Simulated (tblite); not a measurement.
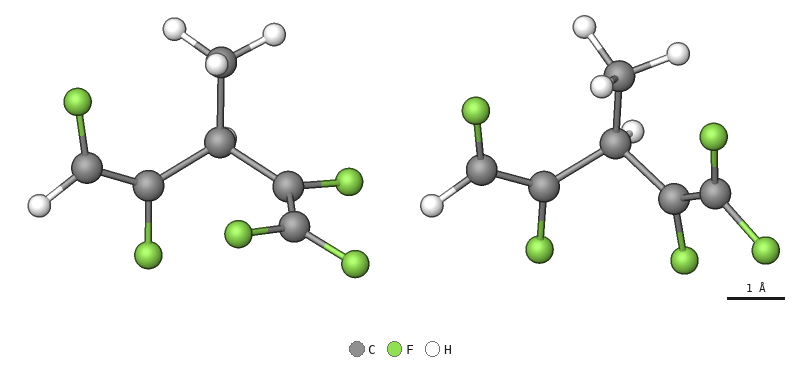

Two geometries of C6H5F5, drawn at one scale. One is the start of a relaxation, the other its converged end. Style: ball-and-stick. Shown at a tilt.

Level of theory: GFN2-xTB geometry optimisation, gas phase (tblite). 

**Which one is relaxed?**

The left one is the relaxed one. Over 140 geometry steps the energy falls by 0.619 eV. The largest move after the best rigid fit is that of an F atom, 2.17 Å. Largest moves by element: F 2.17 Å, C 0.69 Å, H 0.68 Å. Some distances before and after: C–C 1.466 → 1.530 Å, C–F 1.361 → 1.323 Å, C–H 1.118 → 1.086 Å, C–F 1.384 → 1.353 Å. Among the angles between lasting bonds that change: C–C–F 116.6° → 125.7°, C–C–C 125.5° → 131.9°, C–C–F 118.4° → 112.3°. Groups turn about C–C by about 80°.

The GFN2-xTB geometry optimisation behind this (16 atoms in its input) took 1 s on one thread of Arm Neoverse V1, with a peak memory of 0.18 GiB. The host was shared with other jobs.
